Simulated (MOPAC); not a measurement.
# CH3N2OSi (SMILES N#C[Si](N)O) at PM3

Aim: the electrostatic solvation energy at fixed shape (COSMO, chloroform) of CH3N2OSi at PM3, from 2 runs. 

The results are computed with MOPAC 23.2.5.

2 further runs of the same task are left out: 1 that didn't finish, 1 set aside as unsound or not needed.

### Step 1. The molecule

The species is CH3N2OSi (8 atoms), meant as a doublet with charge 0. As SMILES, `N#C[Si](N)O`. Geometry: relaxed at GFN2-xTB. This is one conformer, not always the lowest.

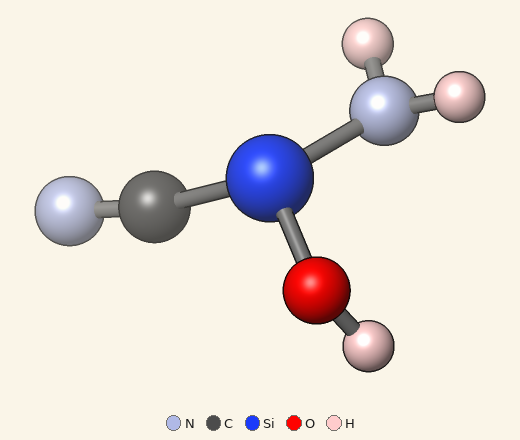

The structure, seen from a chosen angle (nitrogen light blue, carbon dark grey, silicon blue, oxygen red, hydrogen pink).

### Step 2. Energy and forces at PM3

run.mop

```
bonds doublet gradients disp 1scf pm3 aux(precision=9) threads=1


N     -0.352300 +1     2.595680 +1     1.355830 +1
C     -0.347940 +1     1.584030 +1     0.804590 +1
Si    -0.570950 +1    -0.165420 +1     0.262640 +1
N      0.994200 +1    -0.875870 +1     0.097920 +1
O     -1.422240 +1    -0.381430 +1    -1.095370 +1
H      1.073750 +1    -1.799800 +1    -0.296420 +1
H      1.671580 +1    -0.748070 +1     0.831290 +1
H     -1.046080 +1    -0.209130 +1    -1.960480 +1
```

Launch:

```
$ mopac run.mop
```

run.out (excerpt; [...] marks lines left out):

```text
MOPAC v23.2.5
PM3 CALCULATION RESULTS
[...]
           Empirical Formula: C H3 N2 O Si  =     8 atoms
      MOLECULAR POINT GROUP   :   C1
[...]
     SCF FIELD WAS ACHIEVED
[...]
                              SUM =        -53.57125 KCAL/MOL = FINAL HEAT OF FORMATION
          TOTAL ENERGY            =       -856.40273 EV
          ELECTRONIC ENERGY       =      -2424.28356 EV
          CORE-CORE REPULSION     =       1567.88083 EV
          COSMO AREA              =        119.50 SQUARE ANGSTROMS
          COSMO VOLUME            =        106.38 CUBIC ANGSTROMS
          GRADIENT NORM           =        103.81679          =       36.70478 PER ATOM
          IONIZATION POTENTIAL    =          7.639909 EV
          ALPHA SOMO LUMO (EV)    =         -7.640  0.176
          BETA  SOMO LUMO (EV)    =         -9.701 -1.519
          NO. OF ALPHA ELECTRONS  =         14
          NO. OF BETA  ELECTRONS  =         13
          MOLECULAR WEIGHT        =         87.1330         POINT GROUP:  C1
[...]
                             CARTESIAN COORDINATES
   1    N       -0.352300000     2.595680000     1.355830000
   2    C       -0.347940000     1.584030000     0.804590000
   3   Si       -0.570950000    -0.165420000     0.262640000
   4    N        0.994200000    -0.875870000     0.097920000
   5    O       -1.422240000    -0.381430000    -1.095370000
   6    H        1.073750000    -1.799800000    -0.296420000
   7    H        1.671580000    -0.748070000     0.831290000
   8    H       -1.046080000    -0.209130000    -1.960480000
           Empirical Formula: C H3 N2 O Si  =     8 atoms
      MOLECULAR POINT GROUP   :   C1
[...]
              NET ATOMIC CHARGES AND DIPOLE CONTRIBUTIONS
  ATOM NO.   TYPE          CHARGE      No. of ELECS.   s-Pop       p-Pop
    1          N          -0.107659        5.1077     1.74719     3.36047
    2          C          -0.324808        4.3248     1.40638     2.91843
    3         Si           0.725558        3.2744     1.11195     2.16250
    4          N          -0.137106        5.1371     1.39208     3.74503
    5          O          -0.475103        6.4751     1.73581     4.73930
    6          H           0.049704        0.9503     0.95030
    7          H           0.054605        0.9454     0.94540
    8          H           0.214808        0.7852     0.78519
 DIPOLE           X         Y         Z       TOTAL
 POINT-CHG.     0.942    -3.784    -0.481     3.929
 HYBRID         0.943     0.063    -1.383     1.675
 SUM            1.884    -3.721    -1.864     4.569
[...]
                    (S**2)  =    0.763974
[...]
 * JOB ENDED NORMALLY *
[...]
```

Run time: 0.04 s. Hardware: 1 thread of Arm Neoverse N1, shared host.

### Step 3. Energy and gradient at PM3 (COSMO chloroform)

run.py

```python
from ase.calculators.mopac import MOPAC
from ase import Atoms

molecule = Atoms(
    ['N', 'C', 'Si', 'N', 'O', 'H', 'H', 'H'],
    positions=[
        [-0.352300, 2.595680, 1.355830],
        [-0.347940, 1.584030, 0.804590],
        [-0.570950, -0.165420, 0.262640],
        [0.994200, -0.875870, 0.097920],
        [-1.422240, -0.381430, -1.095370],
        [1.073750, -1.799800, -0.296420],
        [1.671580, -0.748070, 0.831290],
        [-1.046080, -0.209130, -1.960480],
    ],
)
pm = MOPAC(label="job", method="PM3", task="1SCF GRADIENTS EPS=4.71 DISP PL THREADS=1 AUX(PRECISION=6) UHF DOUBLET")
molecule.calc = pm
epot = molecule.get_potential_energy()
print("energy / eV: %.6f" % epot)
print("forces (eV/A):")
for sym, f in zip(molecule.get_chemical_symbols(), molecule.get_forces()):
    print(f"{sym:2s} {f[0]:10.5f} {f[1]:10.5f} {f[2]:10.5f}")
print("dipole (e A):", molecule.get_dipole_moment().round(4))
print("heat of formation (kcal/mol): %.4f" % (pm.get_final_heat_of_formation() / 0.0433641153))
```

Launch:

```
$ export ASE_MOPAC_COMMAND="mopac PREFIX.mop > /dev/null 2>&1"
$ python run.py
```

The log of the run:

```text
energy / eV: -2.613180
forces (eV/A):
N     0.12953    1.30966    0.47398
C    -0.40214   -2.09430   -0.59386
Si    0.65932    1.30685    1.47633
N     1.10734   -0.62459    0.23470
O    -0.94642   -0.09420   -2.07343
H    -0.03582    0.38668    0.20595
H    -0.24706   -0.13457   -0.29982
H    -0.26475   -0.05552    0.57616
dipole (e A): [ 0.4947 -0.9602 -0.4974]
heat of formation (kcal/mol): -60.2613
```

The calculator wrote job.mop:

```
PM3 1SCF GRADIENTS EPS=4.71 DISP PL THREADS=1 AUX(PRECISION=6) UHF DOUBLET RELSCF=0.0001 
Title: ASE calculation

 N  -0.3523 1 2.59568 1 1.35583 1
 C  -0.34794 1 1.58403 1 0.80459 1
 Si -0.57095 1 -0.16542 1 0.26264 1
 N  0.9942 1 -0.87587 1 0.09792 1
 O  -1.42224 1 -0.38143 1 -1.09537 1
 H  1.07375 1 -1.7998 1 -0.29642 1
 H  1.67158 1 -0.74807 1 0.83129 1
 H  -1.04608 1 -0.20913 1 -1.96048 1
```

Wall time 0.26 s (1 thread of Arm Neoverse N1, shared host).

### Step 4. What came out

Level: PM3.

| quantity | value |
| --- | --- |
| gas phase: total energy | -31.47222 Eh |
| gas phase: dipole moment | 4.57 D |
| gas phase: HOMO energy (over α and β) | -7.64 eV |
| gas phase: LUMO energy (over α and β) | -1.52 eV |
| gas phase: heat of formation at this unrelaxed shape | -53.6 kcal/mol |
| gas phase: ⟨S²⟩ | 0.764 |
| gas phase: largest force on an atom | 2.343 eV/Å |
| COSMO, chloroform: total energy | -31.48288 Eh |
| COSMO, chloroform: dipole moment | 5.71 D |
| COSMO, chloroform: HOMO energy (over α and β) | -7.46 eV |
| COSMO, chloroform: heat of formation at this unrelaxed shape | -60.3 kcal/mol |
| COSMO, chloroform: ⟨S²⟩ | 0.765 |
| COSMO, chloroform: largest force on an atom | 2.281 eV/Å |
| energy change from gas to solvent at fixed shape | -0.290 eV |

In words: The solvent model (COSMO, chloroform) lowers the energy by 0.29 eV (−28.0 kJ/mol) at the same shape. It holds the electrostatic part alone, without cavity or dispersion terms. The largest force (COSMO, chloroform) is 2.28 eV/Å: the shape isn't a stationary point for this species at this level. The largest force (gas phase) is 2.34 eV/Å: the shape isn't a stationary point for this species at this level.
